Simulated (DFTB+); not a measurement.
## Energy and gradient calculation of AlBNH5O

- system: AlBNH5O, SMILES B[O][AlH][NH2]
- method: GFN2-xTB, R-SCC, dispersion built in (DFTB+ 25.1)

The geometry comes from this level: GFN2-xTB.

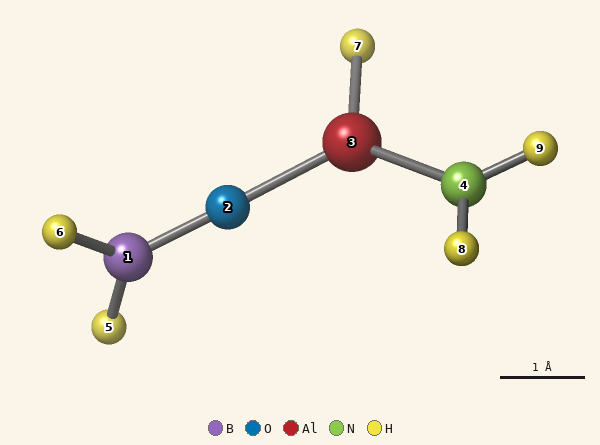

Figure 1. The structure (ball-and-stick view, seen at a tilt; atoms are numbered from 1 in the order of the input). Sticks mark near contacts. Bond lengths as drawn: Al–H 1.51 Å, Al–N 1.78 Å, Al–O 1.67 Å, B–H 1.18 Å, B–O 1.33 Å and H–N 1.01 Å.

Input file (dftb_in.hsd)
```
Geometry {
  TypeNames {
    "B" "O" "Al" "N" "H"
  }
  TypesAndCoordinates [Angstrom] {
    1 -1.972960 0.747150 0.566710
    2 -0.697680 0.395770 0.451040
    3 0.912710 -0.031710 0.337780
    4 1.556340 -0.911170 -1.063520
    5 -2.310690 1.835710 0.259360
    5 -2.761020 -0.033020 0.972670
    5 1.728640 0.409030 1.534640
    5 1.026960 -1.213930 -1.873400
    5 2.517700 -1.197820 -1.185280
  }
}

Hamiltonian = xTB {
  Method = "GFN2-xTB"
  Filling = Fermi {
    Temperature [K] = 300
  }
}

Analysis {
  PrintForces = Yes
}

Options {
  WriteResultsTag = Yes
}

InputVersion = 25.1
```

Hardware: 1 thread of Intel Xeon (Granite Rapids), 160 GiB of memory available, shared host.

Run as:
```bash
dftb+ > dftb.out
```

The program's output
```
|  DFTB+ development version (commit: a23bfb2)

Reading input file 'dftb_in.hsd'
Parser version: 14

--------------------------------------------------------------------------------

Processed input in HSD format written to 'dftb_pin.hsd'

Starting initialization...
--------------------------------------------------------------------------------
OpenMP threads:              1
Chosen random seed:          486131668
Current stacksize:           unlimited
Mode:                        Static calculation
Self consistent charges:     Yes
SCC-tolerance:                 0.100000E-04
Max. scc iterations:                    100
Shell resolved Hubbard:      Yes
Spin polarisation:           No
Nr. of up electrons:            11.000000
Nr. of down electrons:          11.000000
Periodic boundaries:         No
Electronic solver:           Relatively robust
Mixer:                       Broyden mixer
Mixing parameter:                  0.200000
Nr. of chrg. vec. in memory:            100
Max. SCC-cycles:                        100
tblite library version:      0.3.0
-> parametrization:          GFN2-xTB
-> repulsion:                Yes
-> dispersion:               Yes
-> halogen bonding:          No
-> electrostatics:           Yes
   -> isotropic:             Yes
   -> anisotropic:           Yes
   -> third-order:           Yes
Electronic temperature:              0.950045E-03 H      0.258520E-01 eV
Initial charges:             Set automatically (system chrg:   0.000E+00)
Included shells:             B:  s, p
                             O:  s, p
                            Al:  s, p, d
                             N:  s, p
                             H:  s
Extra options:
                             Mulliken analysis
                             Force calculation
Force type                   original

--------------------------------------------------------------------------------

***  Geometry step: 0

 iSCC Total electronic   Diff electronic      SCC error
    1   -0.11838401E+02    0.00000000E+00    0.21774725E+01
    2   -0.11979160E+02   -0.11838401E+02    0.21864969E+01
    3   -0.12045385E+02   -0.14075937E+00    0.12876127E+01
    4   -0.12049312E+02   -0.66224832E-01    0.61594479E+00
    5   -0.12078329E+02   -0.39268459E-02    0.15708775E+00
    6   -0.12081704E+02   -0.29017220E-01    0.66615190E-01
    7   -0.12082396E+02   -0.33751117E-02    0.68704513E-01
    8   -0.12082418E+02   -0.69214446E-03    0.56496376E-01
    9   -0.12082870E+02   -0.22048568E-04    0.22887926E-01
   10   -0.12082885E+02   -0.45155040E-03    0.15910712E-01
   11   -0.12082895E+02   -0.15478951E-04    0.21208570E-02
   12   -0.12082893E+02   -0.10134649E-04    0.23135417E-02
   13   -0.12082893E+02    0.22530157E-05    0.84824746E-03
   14   -0.12082897E+02    0.37276177E-07    0.25407072E-03
   15   -0.12082898E+02   -0.36266680E-05    0.43530855E-04
   16   -0.12082897E+02   -0.90216586E-06    0.23650805E-04
   17   -0.12082897E+02    0.17659989E-06    0.17936390E-04
   18   -0.12082897E+02   -0.35873331E-07    0.75046303E-05

Total Energy:                      -11.9717969651 H         -325.7692 eV
Extrapolated to 0K:                -11.9717969651 H         -325.7692 eV
Total Mermin free energy:          -11.9717969651 H         -325.7692 eV
Force related energy:              -11.9717969651 H         -325.7692 eV

--------------------------------------------------------------------------------
--------------------------------------------------------------------------------
--------------------------------------------------------------------------------
Missing                                +       0.01 (100.0%)       0.01 (100.0%)
Total                                  =       0.01 (100.0%)       0.01 (100.0%)
--------------------------------------------------------------------------------
```

File detailed.out
```
Fermi distribution function

Calculation with static geometry

********************************************************************************
 iSCC Total electronic   Diff electronic      SCC error
   18   -0.12082897E+02   -0.35873331E-07    0.75046303E-05
********************************************************************************

 Total charge:    -0.00000000

 Atomic gross charges (e)
 Atom           Charge
    1       0.34089469
    2      -0.33724946
    3       0.36435720
    4      -0.41009913
    5      -0.10544567
    6      -0.10587208
    7      -0.10074701
    8       0.18609886
    9       0.16806259

Nr. of electrons (up):     22.00000000
Atom populations (up)
 Atom       Population
    1       2.65910531
    2       6.33724946
    3       2.63564280
    4       5.41009913
    5       1.10544567
    6       1.10587208
    7       1.10074701
    8       0.81390114
    9       0.83193741

l-shell populations (up)
 Atom Sh.   l       Population
    1   1   0       0.89678690
    1   2   1       1.76231841
    2   1   0       1.64226288
    2   2   1       4.69498658
    3   1   0       1.01805225
    3   2   1       0.71771112
    3   3   2       0.89987942
    4   1   0       1.31063825
    4   2   1       4.09946088
    5   1   0       1.10544567
    6   1   0       1.10587208
    7   1   0       1.10074701
    8   1   0       0.81390114
    9   1   0       0.83193741

Orbital populations (up)
 Atom Sh.   l   m       Population  Label
    1   1   0   0       0.89678690  s
    1   2   1  -1       0.78036446  p_y
    1   2   1   0       0.32582658  p_z
    1   2   1   1       0.65612737  p_x
    2   1   0   0       1.64226288  s
    2   2   1  -1       1.69451599  p_y
    2   2   1   0       1.59223977  p_z
    2   2   1   1       1.40823082  p_x
    3   1   0   0       1.01805225  s
    3   2   1  -1       0.19021203  p_y
    3   2   1   0       0.31658905  p_z
    3   2   1   1       0.21091004  p_x
    3   3   2  -2       0.17790678  d_xy
    3   3   2  -1       0.28721083  d_yz
    3   3   2   0       0.10127191  d_z2
    3   3   2   1       0.15269873  d_xz
    3   3   2   2       0.18079118  d_x2-y2
    4   1   0   0       1.31063825  s
    4   2   1  -1       1.60796868  p_y
    4   2   1   0       1.32703192  p_z
    4   2   1   1       1.16446028  p_x
    5   1   0   0       1.10544567  s
    6   1   0   0       1.10587208  s
    7   1   0   0       1.10074701  s
    8   1   0   0       0.81390114  s
    9   1   0   0       0.83193741  s

Fermi level:                        -0.3049000120 H           -8.2968 eV
Band energy:                       -10.9517396604 H         -298.0120 eV
TS:                                  0.0000000000 H            0.0000 eV
Band free energy (E-TS):           -10.9517396604 H         -298.0120 eV
Extrapolated E(0K):                -10.9517396604 H         -298.0120 eV
Input / Output electrons (q):     22.0000000000     22.0000000000

Energy H0:                         -12.1672711102 H         -331.0883 eV
Energy SCC:                          0.0843736208 H            2.2959 eV
Total Electronic energy:           -12.0828974894 H         -328.7924 eV
Repulsive energy:                    0.1146457420 H            3.1197 eV
Total energy:                      -11.9717969651 H         -325.7692 eV
Extrapolated to 0:                 -11.9717969651 H         -325.7692 eV
Total Mermin free energy:          -11.9717969651 H         -325.7692 eV
Force related energy:              -11.9717969651 H         -325.7692 eV

Non-constrained calculation

SCC converged

Total Forces
    1     -0.000212221079     -0.000035971430      0.000124677162
    2     -0.000005432304      0.000010100508     -0.000140427421
    3     -0.000033671978     -0.000018967565      0.000072516595
    4     -0.000082980186     -0.000028877148     -0.000098725301
    5      0.000003058199     -0.000264277869      0.000022763317
    6      0.000239249022      0.000305198800     -0.000096645835
    7     -0.000005942127     -0.000031392918      0.000027844692
    8      0.000093644619      0.000056743121      0.000167997714
    9      0.000004295834      0.000007444501     -0.000080000924

Maximal derivative component:        0.305199E-03 au

Dipole moment:    0.63837890   -0.42576840   -0.52945002 au
Dipole moment:    1.62259744   -1.08219540   -1.34572783 Debye
```

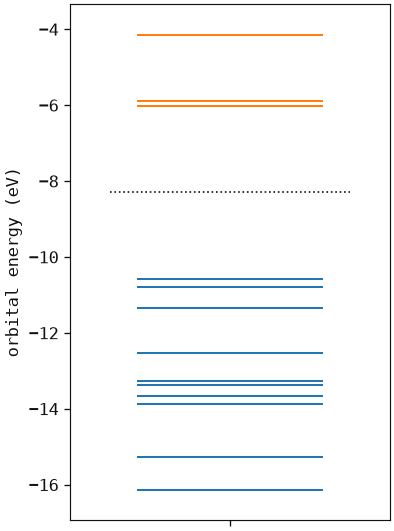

Figure 2. Orbital energies near the frontier; the dotted line parts filled from empty levels, and levels within 0.02 eV of each other stand side by side. Highest filled −10.57 eV, lowest empty −6.02 eV, 4.55 eV apart.

Results in brief

```csv
quantity,value
outcome,converged
total energy,−11.971797 hartree
basis functions,26
largest force,0.021 eV/Å
HOMO,−10.57 eV
LUMO,−6.02 eV
dipole moment,2.37 D
peak memory,0.073 GiB
```

Remarks

Settings chosen away from the usual ones: electronic_temperature.

The DFTB+ run behind this (9 atoms in its input) took 0.04 s of wall time on one thread of Intel Xeon 6975P-C (Granite Rapids). The machine was shared with other jobs, which can slow a run.
